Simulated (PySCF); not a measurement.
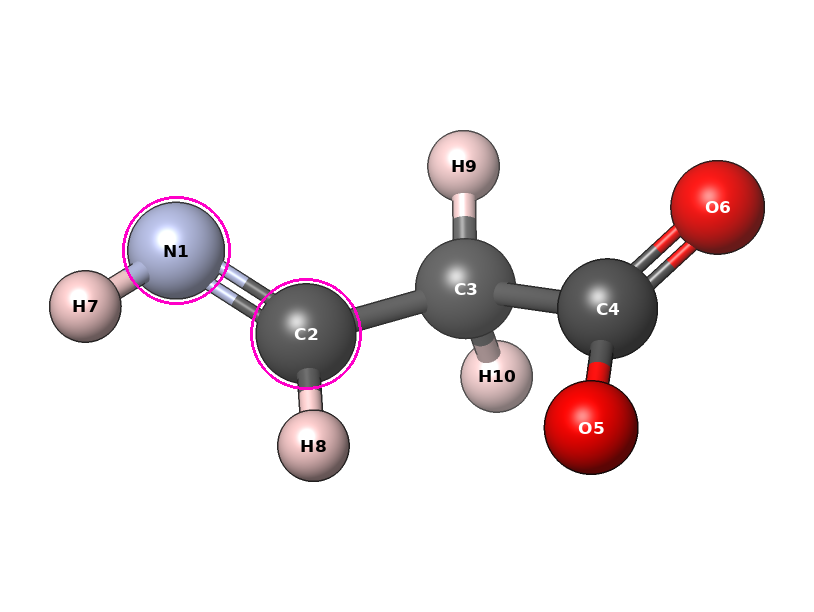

Depth is shown by fading: the farther an atom, the more it takes the colour of the background. Circles mark the stereogenic atoms. The species has charge −1 and is a spin singlet. The geometry was computed by an optimisation with PBE0-D3(BJ)/def2-SVP. No frequency run is at hand to confirm it as a minimum.

Q: What are the Cahn–Ingold–Prelog descriptors?

A: N1=C2: E.

The PBE0-D3(BJ)/def2-SVP geometry optimisation behind this (10 atoms in its input) needed 38 s of wall time on one thread (processor not recorded).
